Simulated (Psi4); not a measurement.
Interaction calculation of C$_{3}$H$_{3}$AsN (charge −1) (part 1 of 3)

System: C$_{3}$H$_{3}$AsN, charge −1.
Method: B2PLYP/aug-cc-pVDZ, RKS, dispersion D3(BJ) (Psi4 1.11).

The geometry comes from this level: GFN2-xTB.

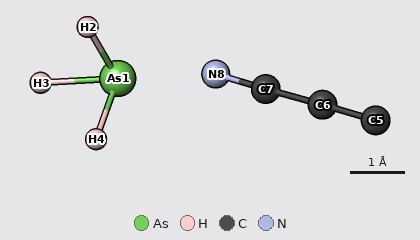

Fig. 1: The structure as given in the input (ball-and-stick view, seen at a tilt; atoms are numbered from 1 in the order of the input). Bond lengths as drawn: As–H 1.48 to 1.59 Å, C–C 1.25 to 1.34 Å and C–N 1.17 Å.

## Input file (input.dat)
```
memory 1600 MB

molecule {
  0 1
  As    -1.585270     0.704980     0.980490
  H     -0.845400     0.147120     2.139230
  H     -2.895540     0.608020     1.871860
  H     -1.910750    -0.660300     0.496970
  --
  -1 1
  C      3.138310    -0.642820    -2.654120
  C      2.266900    -0.348550    -1.806660
  C      1.321380    -0.038180    -0.915090
  N      0.510370     0.229730    -0.112670
  symmetry c1
  no_reorient
  no_com
}

set {
  reference rks
  freeze_core true
  diis_max_vecs 3
  dft_radial_points 150
  dft_spherical_points 770
  df_basis_scf def2-universal-jkfit
}

E = energy('b2plyp-d3bj/aug-cc-pVDZ', bsse_type=['cp', 'nocp'])
```

Hardware: 1 thread of Intel Xeon @ 2.60GHz (Ice Lake), 24 GiB of memory available, shared host.

Launch command:
```bash
psi4 input.dat output.dat -n 1
```

## Output
```
Psi4 1.11 release

  //>>>>>>>>>>>>>>>>>>>>>>>>>>>>>>>>>>>//
  //   ManyBody Setup: N-Body Levels 2 //
  //<<<<<<<<<<<<<<<<<<<<<<<<<<<<<<<<<<<//

    Model chemistry "(auto)" (§A):          5
        Number of 1-body computations:      4 (nocp: 2, cp: 2, vmfc_compute: 0)
        Number of 2-body computations:      1 (nocp: 1, cp: 1, vmfc_compute: 0)

    -----------------------------------------------------------------------
                               Psi4 1.11 release

    h
    h
    h

    -----------------------------------------------------------------------

    Memory:     1.5 GiB
    Threads:    1
                ecpint, einsums, f̶o̶r̶t̶e̶, gauxc, gcp, g̶d̶m̶a̶, geometric, g̶p̶u̶_̶d̶f̶c̶c̶,
                i̶n̶t̶e̶g̶r̶a̶t̶o̶r̶x̶x̶, i̶p̶i̶, libefp, m̶d̶i̶, m̶p̶2̶d̶, m̶r̶c̶c̶, ooo,
                o̶p̶e̶n̶f̶e̶r̶m̶i̶o̶n̶p̶s̶i̶4̶, pcmsolver, p̶s̶i̶4̶f̶o̶c̶k̶c̶i̶, p̶s̶i̶x̶a̶s̶,
                p̶y̶e̶i̶n̶s̶u̶m̶s̶, r̶e̶s̶p̶, s̶i̶m̶i̶n̶t̶, s̶n̶s̶m̶p̶2̶,
                v̶2̶r̶d̶m̶_̶c̶a̶s̶s̶c̶f̶

   => Loading Basis Set <=

    Name: AUG-CC-PVDZ
    Role: ORBITAL
    Keyword: BASIS

   => B2PLYP-D3(BJ): Empirical Dispersion <=

        s6 =       0.640000
        s8 =       0.914700
        a1 =       0.306500
        a2 =       5.057000

         ---------------------------------------------------------
                                   SCF
                              RKS Reference
                        1 Threads,   1525 MiB Core
         ---------------------------------------------------------

  ==> Geometry <==

    Molecular point group: c1
    Full point group: C1

    Geometry (in Bohr), charge = 0, multiplicity = 1:

       Center              X                  Y                   Z               Mass
    ------------   -----------------  -----------------  -----------------  -----------------
         AS          -2.995726134904     1.332219123925     1.852857568750    74.921594570000
         H           -1.597574466462     0.278016507577     4.042558819363     1.007825032230
         H           -5.471777585308     1.148991278801     3.537302745199     1.007825032230
         H           -3.610794194218    -1.247786160640     0.939137192569     1.007825032230

  Running in c1 symmetry.

  Rotational constants: A =      3.73490  B =      0.05312  C =      0.05311 [cm^-1]
  Rotational constants: A = 111969.48522  B =   1592.57134  C =   1592.26847 [MHz]
  Nuclear repulsion =   35.282475755078046

  Charge       = 0
  Multiplicity = 1
  Electrons    = 36
  Nalpha       = 18
  Nbeta        = 18

  ==> Algorithm <==

  SCF Algorithm Type is DF.
  DIIS enabled.
  MOM disabled.
  Fractional occupation disabled.
  Guess Type is SAD.
  Energy threshold   = 1.00e-06
  Density threshold  = 1.00e-06
  Integral threshold = 1.00e-12

  ==> Primary Basis <==

  Basis Set: AUG-CC-PVDZ
    Blend: AUG-CC-PVDZ
    Number of shells: 29
    Number of basis functions: 63
    Number of Cartesian functions: 66
    Spherical Harmonics?: true
    Max angular momentum: 2

  ==> DFT Potential <==

   => LibXC <=

    Version 7.1.2

   => Composite Functional: B2PLYP-D3BJ2B <=

    B2PLYP Double Hybrid Exchange-Correlation Functional

    Deriv               =              1
    GGA                 =           TRUE
    Meta                =          FALSE

    Exchange Hybrid     =           TRUE
    MP2 Hybrid          =           TRUE

   => Exchange Functionals <=

    0.4700     XC_GGA_X_B88

   => Exact (HF) Exchange <=

    0.5300               HF

   => Correlation Functionals <=

    0.7300     XC_GGA_C_LYP

   => MP2 Correlation <=

    0.2700       MP2

   => LibXC Density Thresholds  <==

    XC_GGA_C_LYP:  1.00E-14
    XC_GGA_X_B88:  1.00E-15

   => Molecular Quadrature <=

    Radial Scheme          =       TREUTLER
    Pruning Scheme         =           NONE
    Nuclear Scheme         =       TREUTLER

    Blocking Scheme        =         OCTREE
    BS radius alpha        =              1
    Pruning alpha          =              1
    Radial Points          =            150
    Spherical Points       =            770
    Total Points           =         447610
    Total Blocks           =           3175
    Max Points             =            256
    Max Functions          =             63
    Weights Tolerance      =       1.00E-15

   => Loading Basis Set <=

    Name: DEF2-UNIVERSAL-JKFIT
    Role: JKFIT
    Keyword: DF_BASIS_SCF

  ==> Integral Setup <==

  DFHelper Memory: AOs need 0.011 GiB; user supplied 0.315 GiB.
  SCF_SUBTYPE=INCORE selected. In-core MEM_DF algorithm will be used.
  Using in-core AOs.

  ==> MemDFJK: Density-Fitted J/K Matrices <==

    J tasked:                   Yes
    K tasked:                   Yes
    wK tasked:                   No
    Memory [MiB]:               322
    Algorithm:                 Core
    Schwarz Cutoff:           1E-12
    Mask sparsity (%):       0.0000
    Fitting Condition:        1E-10

   => Auxiliary Basis Set <=

  Basis Set: DEF2-UNIVERSAL-JKFIT
    Blend: DEF2-UNIVERSAL-JKFIT
    Number of shells: 78
    Number of basis functions: 320
    Number of Cartesian functions: 431
    Spherical Harmonics?: true
    Max angular momentum: 5

  Cached 100.0% of DFT collocation blocks in 0.803 [GiB].

  Minimum eigenvalue in the overlap matrix is 3.3992659322E-04.
  Reciprocal condition number of the overlap matrix is 4.9679317754E-05.
    Using symmetric orthogonalization.

  ==> Pre-Iterations <==

  SCF Guess: Superposition of Atomic Densities via on-the-fly atomic UHF (no occupation information).

   -------------------------
    Irrep   Nso     Nmo
   -------------------------
     A         63      63
   -------------------------
    Total      63      63
   -------------------------

  ==> Iterations <==

                           Total Energy        Delta E     RMS |[F,P]|

   @DF-RKS iter SAD: -2233.71784237395741   -2.23372e+03   0.00000e+00
   @DF-RKS iter   1: -2236.57228437936556   -2.85444e+00   1.82184e-02 DIIS/ADIIS
   @DF-RKS iter   2: -2236.92171590147427   -3.49432e-01   1.20535e-02 DIIS/ADIIS
   @DF-RKS iter   3: -2237.15550278432920   -2.33787e-01   6.28029e-04 DIIS/ADIIS
   @DF-RKS iter   4: -2237.15663580600130   -1.13302e-03   1.55282e-04 DIIS/ADIIS
   @DF-RKS iter   5: -2237.15672095458649   -8.51486e-05   2.80450e-05 DIIS
   @DF-RKS iter   6: -2237.15672491999112   -3.96540e-06   7.09054e-06 DIIS
   @DF-RKS iter   7: -2237.15672514903827   -2.29047e-07   3.32851e-06 DIIS
   @DF-RKS iter   8: -2237.15672517727535   -2.82371e-08   1.01553e-06 DIIS
   @DF-RKS iter   9: -2237.15672518116025   -3.88491e-09   3.59374e-07 DIIS
  Energy and wave function converged.

  ==> Post-Iterations <==

   Electrons on quadrature grid:
      Ntotal   =   36.0000000093 ; deviation = 9.333e-09

    Orbital Energies [Eh]
    ---------------------

    Doubly Occupied:

       1A   -428.709813     2A    -54.899478     3A    -49.003345
       4A    -49.003128     5A    -49.002278     6A     -7.439480
       7A     -5.412368     8A     -5.412233     9A     -5.408198
      10A     -1.848890    11A     -1.848836    12A     -1.845431
      13A     -1.845031    14A     -1.842623    15A     -0.724282
      16A     -0.424967    17A     -0.403689    18A     -0.331209

    Virtual:

      19A      0.006565    20A      0.036252    21A      0.045492
      22A      0.052553    23A      0.054176    24A      0.065099
      25A      0.117853    26A      0.129765    27A      0.138242
      28A      0.185490    29A      0.187338    30A      0.188530
      31A      0.268932    32A      0.334992    33A      0.336628
      34A      0.374213    35A      0.382463    36A      0.390296
      37A      0.390806    38A      0.397329    39A      0.409902
      40A      0.455885    41A      0.512632    42A      0.522200
      43A      0.706337    44A      0.707415    45A      0.738728
      46A      0.767133    47A      0.773458    48A      0.783027
      49A      0.826008    50A      0.937716    51A      0.937755
      52A      1.108623    53A      1.151587    54A      1.244707
      55A      1.628488    56A      1.639984    57A      1.645161
      58A      1.805675    59A      1.813626    60A      1.841212
      61A      2.083418    62A      2.123234    63A      2.141067

    Final Occupation by Irrep:
              A
    DOCC [    18 ]
    NA   [    18 ]
    NB   [    18 ]

  @DF-RKS Final Energy: -2237.15672518116025

   => Energetics <=

    Nuclear Repulsion Energy =             35.2824757550780461
    One-Electron Energy =               -3185.8795896348274255
    Two-Electron Energy =                 953.4352899898509577
    DFT Exchange-Correlation Energy =     -39.9937114029527478
    Empirical Dispersion Energy =          -0.0011898883088031
    VV10 Nonlocal Energy =                  0.0000000000000000
    Total Energy =                      -2237.1567251811602546

Computation Completed

Properties will be evaluated at   0.000000,   0.000000,   0.000000 [a0]

Properties computed using the SCF density matrix

 Multipole Moments:

 ------------------------------------------------------------------------------------
     Multipole            Electronic (a.u.)      Nuclear  (a.u.)        Total (a.u.)
 ------------------------------------------------------------------------------------

 L = 1.  Multiply by 2.5417464519 to convert [e a0] to [Debye]
 Dipole X            :        109.5716225         -109.5391087            0.0325138
 Dipole Y            :        -44.2443332           44.1424527           -0.1018805
 Dipole Z            :        -69.6330372           69.6632985            0.0302613
 Magnitude           :                                                    0.1111419

 ------------------------------------------------------------------------------------

	total time  =          9 seconds =       0.15 minutes

   => Loading Basis Set <=

    Name: (AUG-CC-PVDZ AUX)
    Role: RIFIT
    Keyword: DF_BASIS_MP2

	 --------------------------------------------------------
	                          DF-MP2
	      2nd-Order Density-Fitted Moller-Plesset Theory
	              RMP2 Wavefunction,   1 Threads

	 --------------------------------------------------------

   => Auxiliary Basis Set <=

  Basis Set: (AUG-CC-PVDZ AUX)
    Blend: AUG-CC-PVDZ-RI
    Number of shells: 61
    Number of basis functions: 199
    Number of Cartesian functions: 240
    Spherical Harmonics?: true
    Max angular momentum: 4

	 --------------------------------------------------------
	                 NBF =    63, NAUX =   199
	 --------------------------------------------------------
	   CLASS    FOCC     OCC    AOCC    AVIR     VIR    FVIR
	   PAIRS       9      18       9      45      45       0
	 --------------------------------------------------------

	-----------------------------------------------------------
	 ==================> DF-MP2 Energies <====================
	-----------------------------------------------------------
	 Reference Energy          =   -2237.1567251811602546 [Eh]
	 Singles Energy            =      -0.0000000000000000 [Eh]
	 Same-Spin Energy          =      -0.0399229330420956 [Eh]
	 Opposite-Spin Energy      =      -0.1531817872455069 [Eh]
	 Correlation Energy        =      -0.1931047202876025 [Eh]
	 Total Energy              =   -2237.3498299014477197 [Eh]
	-----------------------------------------------------------
	 ================> DF-SCS-MP2 Energies <==================
	-----------------------------------------------------------
	 SCS Same-Spin Scale       =       0.3333333333333333 [-]
	 SCS Opposite-Spin Scale   =       1.2000000000000000 [-]
	 SCS Same-Spin Energy      =      -0.0133076443473652 [Eh]
	 SCS Opposite-Spin Energy  =      -0.1838181446946083 [Eh]
	 SCS Correlation Energy    =      -0.1971257890419735 [Eh]
	 SCS Total Energy          =   -2237.3538509702020747 [Eh]
	-----------------------------------------------------------

    B2PLYP-D3BJ Energy Summary
    --------------------------
    DFT Reference Energy                  = -2237.1567251811602546
    Scaled MP2 Correlation                =    -0.0521382744776527
    @Final double-hybrid DFT total energy = -2237.2088634556380384

	total time  =          1 seconds =       0.02 minutes

    Psi4 run time: 0:00:09.88

    -----------------------------------------------------------------------
                               Psi4 1.11 release

    h
    h
    h

    -----------------------------------------------------------------------

    Memory:     1.5 GiB
    Threads:    1
                ecpint, einsums, f̶o̶r̶t̶e̶, gauxc, gcp, g̶d̶m̶a̶, geometric, g̶p̶u̶_̶d̶f̶c̶c̶,
                i̶n̶t̶e̶g̶r̶a̶t̶o̶r̶x̶x̶, i̶p̶i̶, libefp, m̶d̶i̶, m̶p̶2̶d̶, m̶r̶c̶c̶, ooo,
                o̶p̶e̶n̶f̶e̶r̶m̶i̶o̶n̶p̶s̶i̶4̶, pcmsolver, p̶s̶i̶4̶f̶o̶c̶k̶c̶i̶, p̶s̶i̶x̶a̶s̶,
                p̶y̶e̶i̶n̶s̶u̶m̶s̶, r̶e̶s̶p̶, s̶i̶m̶i̶n̶t̶, s̶n̶s̶m̶p̶2̶,
                v̶2̶r̶d̶m̶_̶c̶a̶s̶s̶c̶f̶

  ==> Geometry <==

    Molecular point group: c1
    Full point group: C1

    Geometry (in Bohr), charge = -1, multiplicity = 1:

       Center              X                  Y                   Z               Mass
    ------------   -----------------  -----------------  -----------------  -----------------
         C            5.930546396786    -1.214753747967    -5.015559904100    12.000000000000
         C            4.283820153800    -0.658664041028    -3.414092601820    12.000000000000
         C            2.497046307658    -0.072149743470    -1.729269480145    12.000000000000
         N            0.964459522650     0.434126782801    -0.212915442555    14.003074004430

  Running in c1 symmetry.
```

Run time: the Psi4 run behind this (8 atoms in its input) needed 4.2 min of wall time on one thread of Intel Xeon at 2.6 GHz (Ice Lake). The machine was shared with other jobs.
